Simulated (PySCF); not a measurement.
# Run report: OF2, geometry relaxation

System: OF2 (oxygen difluoride), SMILES FOF.
Method: HF/def2-TZVP, RHF (PySCF 2.14.0).

The geometry comes from this level: GFN2-xTB symmetrised.

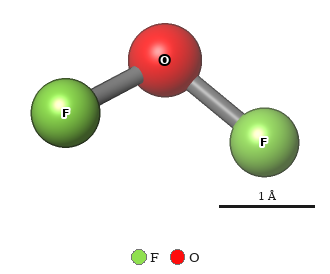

Figure 1. The starting structure (ball-and-stick view, seen at an oblique angle). Bond lengths as drawn: F–O 1.37 Å.

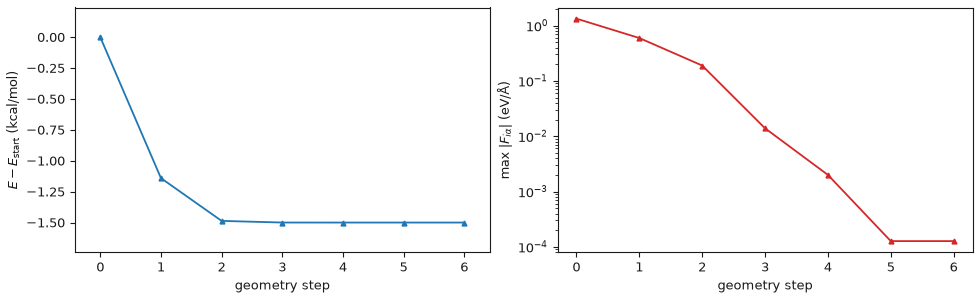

Figure 2. Progress of the relaxation, step by step (steps are counted from 0).

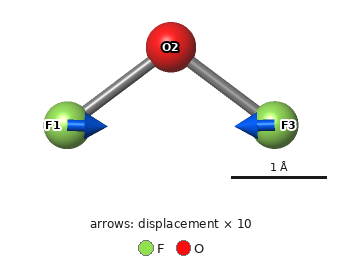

Figure 3. The starting structure with the displacements as blue arrows, magnified 10 times (ball-and-stick view, seen on its broad side). The two geometries are laid on each other by the best rigid fit. The largest moves after the best rigid fit, 0.043 Å, are those of F1 and F3. By element the largest moves are F 0.043 Å, O 0.003 Å. Distances before and after: F1–O2 1.366 → 1.335 Å. Among the angles that change: F1–O2–F3 106.0° → 103.5°. The energy falls by 1.50 kcal/mol in 6 geometry steps. The largest force component goes from 1.3 to 0.00013 eV/Å. (Atoms are counted from 1 in the order of the input.)

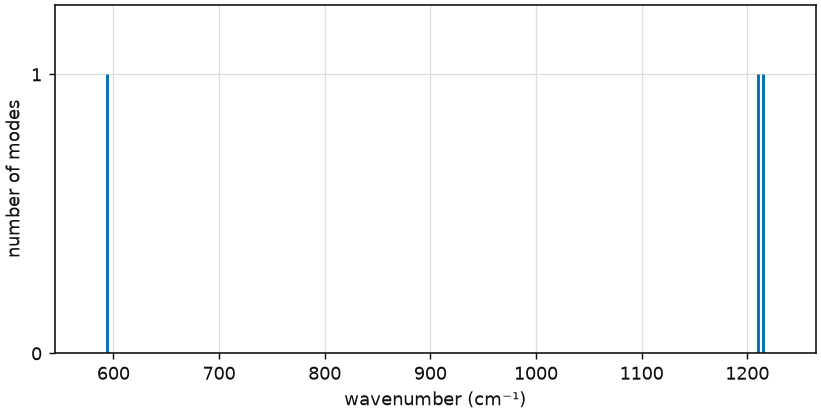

Figure 4. Harmonic vibrational wavenumbers from the force constants; neighbouring modes closer than 3 cm⁻¹ are counted in one stick. 3 modes from 594 to 1215 cm⁻¹, none imaginary.

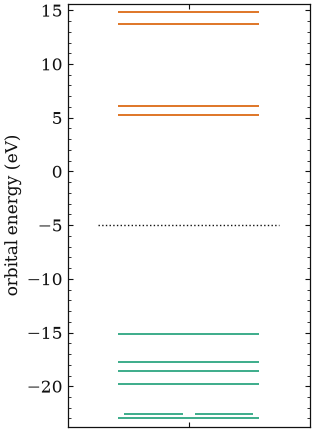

Figure 5. Orbital energies near the frontier; the dotted line parts filled from empty levels, and levels within 0.02 eV of each other stand side by side. Highest filled −15.17 eV, lowest empty 5.22 eV, 20.39 eV apart.

These pictures come from the run below.

**Input file (input.py)**
```python
from pyscf import gto, scf, symm
from pyscf.hessian import thermo
from pyscf.geomopt.geometric_solver import kernel as optimise

mol = gto.M(
    atom=[
    ('F', (0.956514, -0.299469, 0.494480)),
    ('O', (0.000101, 0.575205, 0.063042)),
    ('F', (-0.956597, -0.184936, -0.547569)),
],
    basis='def2-tzvp',
    max_memory=1860,
    verbose=3,
    spin=0,
)

myscf = scf.RHF(mol)
myscf.conv_tol = 1e-10
converged, mol_eq = optimise(myscf, maxsteps=60, convergence_set='GAU_TIGHT')
print('converged:', converged)
print(mol_eq.tostring())

myscf.reset(mol_eq)
mol = mol_eq
myscf.kernel()
if not myscf.converged:
    myscf = myscf.newton().run(myscf.mo_coeff, myscf.mo_occ)
energy = myscf.e_tot
print(f'total energy: {energy:.8f} hartree')
hess = myscf.Hessian().kernel()
modes = thermo.harmonic_analysis(mol, hess)
thermo.dump_normal_mode(mol, modes)
symm.geom.TOLERANCE = 1e-3  # for the symmetry number
th = thermo.thermo(myscf, modes['freq_au'], 298.15, 101325)
thermo.dump_thermo(mol, th)
```

Command:
```bash
OMP_NUM_THREADS=1 python input.py
```

**What the program printed**
```
#|     Arguments passed to driver run_optimizer():      |#
convergence_set           GAU_TIGHT
customengine              <pyscf.geomopt.geometric_solver.PySCFEngine object>
maxiter                   60
----------------------------------------------------------
Custom engine selected.
Bonds will be generated from interatomic distances less than 1.20 times sum of covalent radii
9 internal coordinates being used (instead of 9 Cartesians)
Internal coordinate system (atoms numbered from 1):
Distance 1-2
Distance 2-3
Angle 1-2-3
Translation-X 1-3
Translation-Y 1-3
Translation-Z 1-3
Rotation-A 1-3
Rotation-B 1-3
Rotation-C 1-3
<class 'geometric.internal.Distance'> : 2
<class 'geometric.internal.Angle'> : 1
<class 'geometric.internal.TranslationX'> : 1
<class 'geometric.internal.TranslationY'> : 1
<class 'geometric.internal.TranslationZ'> : 1
<class 'geometric.internal.RotationA'> : 1
<class 'geometric.internal.RotationB'> : 1
<class 'geometric.internal.RotationC'> : 1
> ===== Optimization Info: ====
> Job type: Energy minimization
> Maximum number of optimization cycles: 60
> Initial / maximum trust radius (Angstrom): 0.100 / 0.300
> Convergence Criteria:
> Will converge when all 5 criteria are reached:
>  |Delta-E| < 1.00e-06
>  RMS-Grad  < 1.00e-05
>  Max-Grad  < 1.50e-05
>  RMS-Disp  < 4.00e-05
>  Max-Disp  < 6.00e-05
> === End Optimization Info ===

Geometry optimization cycle 1
Cartesian coordinates (Angstrom)
 Atom        New coordinates             dX        dY        dZ
   F   0.956514  -0.299469   0.494480   -0.000000  0.000000  0.000000
   O   0.000101   0.575205   0.063042    0.000000  0.000000  0.000000
   F  -0.956597  -0.184936  -0.547569    0.000000  0.000000  0.000000

WARN: Mole.unit (angstrom) is changed to Bohr

converged SCF energy = -273.579947443579
--------------- RHF_Scanner gradients ---------------
         x                y                z
0 F     0.0259591389    -0.0127200799     0.0129169378
1 O     0.0000058507     0.0223332686     0.0024487680
2 F    -0.0259649896    -0.0096131886    -0.0153657057
----------------------------------------------
cycle 1: E = -273.579947444  dE = -273.58  norm(grad) = 0.0500999
Step    0 : Gradient = 2.893e-02/3.167e-02 (rms/max) Energy = -273.5799474436
Hessian Eigenvalues: 5.00000e-02 5.00000e-02 5.00000e-02 ... 2.50000e-01 5.17548e-01 5.17557e-01

Geometry optimization cycle 2
Cartesian coordinates (Angstrom)
 Atom        New coordinates             dX        dY        dZ
   F   0.901578  -0.305836   0.463499   -0.054936 -0.006367 -0.030981
   O   0.000103   0.594517   0.065158    0.000002  0.019312  0.002116
   F  -0.901663  -0.197880  -0.518704    0.054934 -0.012944  0.028865
converged SCF energy = -273.581764290103
--------------- RHF_Scanner gradients ---------------
         x                y                z
0 F    -0.0070662139    -0.0053692749    -0.0044831544
1 O     0.0000025125     0.0115849617     0.0012699642
2 F     0.0070637014    -0.0062156867     0.0032131902
----------------------------------------------
cycle 2: E = -273.58176429  dE = -0.00181685  norm(grad) = 0.018263
Step    1 : Displace = 5.296e-02/6.339e-02 (rms/max) Trust = 1.000e-01 (=) Grad = 1.054e-02/1.165e-02 (rms/max) E (change) = -273.5817642901 (-1.817e-03) Quality = 0.642
Hessian Eigenvalues: 5.00000e-02 5.00000e-02 5.00000e-02 ... 3.47049e-01 5.17552e-01 5.38269e-01

Geometry optimization cycle 3
Cartesian coordinates (Angstrom)
 Atom        New coordinates             dX        dY        dZ
   F   0.921563  -0.296809   0.475505    0.019986  0.009027  0.012005
   O   0.000099   0.574070   0.062917   -0.000004 -0.020447 -0.002241
   F  -0.921645  -0.186460  -0.528469   -0.019982  0.011420 -0.009764
converged SCF energy = -273.582315724271
--------------- RHF_Scanner gradients ---------------
         x                y                z
0 F     0.0002812275     0.0018272141     0.0003551089
1 O    -0.0000006019    -0.0036880370    -0.0004041801
2 F    -0.0002806255     0.0018608230     0.0000490712
----------------------------------------------
cycle 3: E = -273.582315724  dE = -0.000551434  norm(grad) = 0.00456648
Step    2 : Displace = 2.362e-02/2.500e-02 (rms/max) Trust = 1.000e-01 (=) Grad = 2.636e-03/3.710e-03 (rms/max) E (change) = -273.5823157243 (-5.514e-04) Quality = 0.799
Hessian Eigenvalues: 5.00000e-02 5.00000e-02 5.00000e-02 ... 3.98573e-01 5.17552e-01 5.52047e-01

Geometry optimization cycle 4
Cartesian coordinates (Angstrom)
 Atom        New coordinates             dX        dY        dZ
   F   0.919421  -0.298564   0.474132   -0.002142 -0.001755 -0.001373
   O   0.000100   0.577835   0.063330    0.000001  0.003766  0.000413
   F  -0.919503  -0.188471  -0.527509    0.002141 -0.002011  0.000960
converged SCF energy = -273.582337078322
--------------- RHF_Scanner gradients ---------------
         x                y                z
0 F     0.0002656544    -0.0001512262     0.0001298807
1 O     0.0000000948     0.0002706815     0.0000296925
2 F    -0.0002657492    -0.0001194553    -0.0001595732
----------------------------------------------
cycle 4: E = -273.582337078  dE = -2.13541e-05  norm(grad) = 0.00054297
Step    3 : Displace = 3.339e-03/3.788e-03 (rms/max) Trust = 1.414e-01 (+) Grad = 3.135e-04/3.322e-04 (rms/max) E (change) = -273.5823370783 (-2.135e-05) Quality = 0.998
Hessian Eigenvalues: 5.00000e-02 5.00000e-02 5.00000e-02 ... 4.33378e-01 5.09004e-01 5.17552e-01

Geometry optimization cycle 5
Cartesian coordinates (Angstrom)
 Atom        New coordinates             dX        dY        dZ
   F   0.919051  -0.298535   0.473931   -0.000370  0.000029 -0.000201
   O   0.000100   0.577822   0.063328   -0.000000 -0.000013 -0.000001
   F  -0.919133  -0.188487  -0.527306    0.000370 -0.000016  0.000202
converged SCF energy = -273.582337289297
--------------- RHF_Scanner gradients ---------------
         x                y                z
0 F    -0.0000388784     0.0000196340    -0.0000192815
1 O    -0.0000000052    -0.0000346118    -0.0000037929
2 F     0.0000388836     0.0000149778     0.0000230744
----------------------------------------------
cycle 5: E = -273.582337289  dE = -2.10975e-07  norm(grad) = 7.58278e-05
Step    4 : Displace = 3.449e-04/4.223e-04 (rms/max) Trust = 2.000e-01 (+) Grad = 4.378e-05/4.763e-05 (rms/max) E (change) = -273.5823372893 (-2.110e-07) Quality = 0.855
Hessian Eigenvalues: 5.00000e-02 5.00000e-02 5.00000e-02 ... 4.33947e-01 5.17552e-01 5.82542e-01

Geometry optimization cycle 6
Cartesian coordinates (Angstrom)
 Atom        New coordinates             dX        dY        dZ
   F   0.919101  -0.298537   0.473958    0.000050 -0.000002  0.000027
   O   0.000100   0.577820   0.063328    0.000000 -0.000002 -0.000000
   F  -0.919183  -0.188483  -0.527333   -0.000050  0.000004 -0.000027
converged SCF energy = -273.582337293876
--------------- RHF_Scanner gradients ---------------
         x                y                z
0 F     0.0000012626     0.0000011586     0.0000008229
1 O     0.0000000008    -0.0000024674    -0.0000002697
2 F    -0.0000012635     0.0000013088    -0.0000005532
----------------------------------------------
cycle 6: E = -273.582337294  dE = -4.57851e-09  norm(grad) = 3.65923e-06
Step    5 : Displace = 4.620e-05/5.655e-05 (rms/max) Trust = 2.828e-01 (+) Grad = 2.113e-06/2.482e-06 (rms/max) E (change) = -273.5823372939 (-4.579e-09) Quality = 0.992
Hessian Eigenvalues: 5.00000e-02 5.00000e-02 5.00000e-02 ... 4.26268e-01 5.17552e-01 6.13935e-01

Geometry optimization cycle 7
Cartesian coordinates (Angstrom)
 Atom        New coordinates             dX        dY        dZ
   F   0.919097  -0.298538   0.473956   -0.000003 -0.000001 -0.000002
   O   0.000100   0.577823   0.063328   -0.000000  0.000003  0.000000
   F  -0.919179  -0.188484  -0.527331    0.000003 -0.000002  0.000002
converged SCF energy = -273.582337293875
--------------- RHF_Scanner gradients ---------------
         x                y                z
0 F    -0.0000010570    -0.0000011690    -0.0000007107
1 O     0.0000000007     0.0000024647     0.0000002703
2 F     0.0000010563    -0.0000012957     0.0000004404
----------------------------------------------
cycle 7: E = -273.582337294  dE = 5.68434e-13  norm(grad) = 3.48214e-06
Step    6 : Displace = 3.830e-06/4.038e-06 (rms/max) Trust = 3.000e-01 (+) Grad = 2.010e-06/2.479e-06 (rms/max) E (change) = -273.5823372939 (+5.684e-13) Quality = -0.026
Hessian Eigenvalues: 5.00000e-02 5.00000e-02 5.00000e-02 ... 4.26268e-01 5.17552e-01 6.13935e-01
Converged! =D

converged: True
F           0.91909737       -0.29853848        0.47395621
O           0.00010010        0.57782297        0.06332818
F          -0.91917947       -0.18848449       -0.52733139
converged SCF energy = -273.582337293876
total energy: -273.58233729 hartree
Mode                                 0                   1                   2
Irrep
Freq [cm^-1]                      594.0583           1209.7006           1215.1880
Reduced mass [au]                  18.4751             17.0940             17.2149
Force const [Dyne/A]                3.8414             14.7384             14.9776
Char temp [K]                     854.7176           1740.4899           1748.3850
Normal mode                   x     y     z       x     y     z       x     y     z
       0   F                -0.13 -0.03 -0.07   -0.07  0.07 -0.03   -0.07  0.08 -0.03
       1   O                 0.00  0.10  0.01    0.17 -0.01  0.09   -0.00 -0.18 -0.02
       2   F                 0.13 -0.05  0.06   -0.07 -0.06 -0.05    0.07  0.07  0.04
temperature 298.1500 [K]
pressure 101325.00 [Pa]
Rotational constants [GHz] 65.75242 12.10807 10.22515
Symmetry number 2
Zero-point energy (ZPE) 0.00688 [Eh]   18057.313 [J/mol]
                           tot       elec      trans        rot        vib
Entropy [J/mol/K]       243.712      0.000    158.494     82.965      2.253
Cv [J/mol/K]             30.961      0.000     12.472     12.472      6.017
Cp [J/mol/K]             39.275      0.000     20.786     12.472      6.017
Internal energy [J/mol]                      3718.434   3718.434  18569.657
Internal energy [Eh]   -273.57243  -273.58234
Enthalpy [J/mol]                             6197.391   3718.434  18569.657
Enthalpy [Eh]          -273.57149
Gibbs free energy [J/mol]                  -41057.663 -21017.510  17897.842
Gibbs free energy [Eh] -273.59916
```

**Trajectory as extended XYZ (Å, eV, eV/Å), 7 frames, from step=0 to step=6**
```
3
Properties=species:S:1:pos:R:3:forces:R:3 step=0 energy=-7444.48962
F     0.9565   -0.2995    0.4945   -1.3349   0.6541  -0.6642
O     0.0001    0.5752    0.0630   -0.0003  -1.1484  -0.1259
F    -0.9566   -0.1849   -0.5476    1.3352   0.4943   0.7901
3
Properties=species:S:1:pos:R:3:forces:R:3 step=1 energy=-7444.53906
F     0.9016   -0.3058    0.4635    0.3634   0.2761   0.2305
O     0.0001    0.5945    0.0652   -0.0001  -0.5957  -0.0653
F    -0.9017   -0.1979   -0.5187   -0.3632   0.3196  -0.1652
3
Properties=species:S:1:pos:R:3:forces:R:3 step=2 energy=-7444.55406
F     0.9216   -0.2968    0.4755   -0.0145  -0.0940  -0.0183
O     0.0001    0.5741    0.0629    0.0000   0.1896   0.0208
F    -0.9216   -0.1865   -0.5285    0.0144  -0.0957  -0.0025
3
Properties=species:S:1:pos:R:3:forces:R:3 step=3 energy=-7444.55464
F     0.9194   -0.2986    0.4741   -0.0137   0.0078  -0.0067
O     0.0001    0.5778    0.0633    0.0000  -0.0139  -0.0015
F    -0.9195   -0.1885   -0.5275    0.0137   0.0061   0.0082
3
Properties=species:S:1:pos:R:3:forces:R:3 step=4 energy=-7444.55465
F     0.9191   -0.2985    0.4739    0.0020  -0.0010   0.0010
O     0.0001    0.5778    0.0633    0.0000   0.0018   0.0002
F    -0.9191   -0.1885   -0.5273   -0.0020  -0.0008  -0.0012
3
Properties=species:S:1:pos:R:3:forces:R:3 step=5 energy=-7444.55465
F     0.9191   -0.2985    0.4740   -0.0001  -0.0001   0.0000
O     0.0001    0.5778    0.0633    0.0000   0.0001   0.0000
F    -0.9192   -0.1885   -0.5273    0.0001  -0.0001   0.0000
3
Properties=species:S:1:pos:R:3:forces:R:3 step=6 energy=-7444.55465
F     0.9191   -0.2985    0.4740    0.0001   0.0001   0.0000
O     0.0001    0.5778    0.0633    0.0000  -0.0001   0.0000
F    -0.9192   -0.1885   -0.5273   -0.0001   0.0001   0.0000
```

**Results in brief**

| quantity | value |
| --- | --- |
| outcome | converged |
| total energy | −273.582337 hartree |
| basis functions | 93 |
| HOMO | −15.17 eV |
| LUMO | 5.22 eV |
| zero-point energy | 0.006878 hartree |
| dipole moment | 0.30 D |
| wavenumbers, lowest and highest | 594 and 1215 cm⁻¹ |
| hardware | 1 thread of Arm Neoverse V1, 24 GiB of memory available, shared host |
| wall time | 69 s |
| peak memory | 0.22 GiB |
